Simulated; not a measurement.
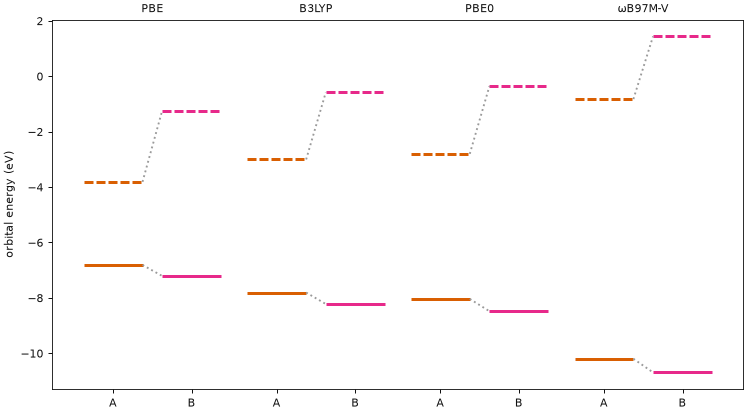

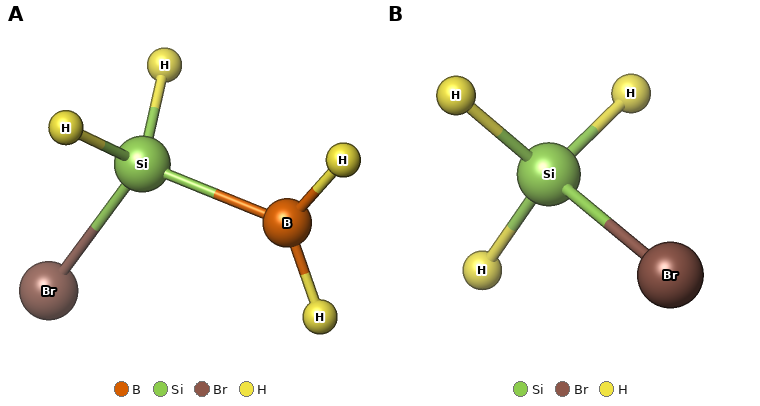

One change: A, BSiH₄Br (SMILES B[SiH2]Br), becomes B, SiH₃Br (SMILES [SiH3]Br). BH₂ on Si is replaced by H. HOMO (solid) and LUMO (dashed) computed in def2-TZVPP at PBE0-D4/def2-TZVP geometries, both minima by their frequencies, gas phase. Empty levels above zero depend strongly on the basis.

> What does the change do to HOMO and LUMO?

PBE: the HOMO falls by 0.40 eV, the LUMO rises by 2.57 eV, and the separation goes from 3.00 to 5.96 eV. B3LYP: the HOMO falls by 0.41 eV, the LUMO rises by 2.42 eV, and the separation goes from 4.80 to 7.64 eV. PBE0: the HOMO falls by 0.44 eV, the LUMO rises by 2.44 eV, and the separation goes from 5.24 to 8.12 eV. ωB97M-V: the HOMO falls by 0.49 eV, the LUMO rises by 2.27 eV, and the separation goes from 9.37 to 12.13 eV.

> Do the functionals agree on the effect?

They agree on the direction for both levels; the HOMO shift lies between −0.49 and −0.40 eV and the LUMO shift between 2.27 and 2.57 eV, while the separations themselves differ by up to 6.4 eV between functionals.
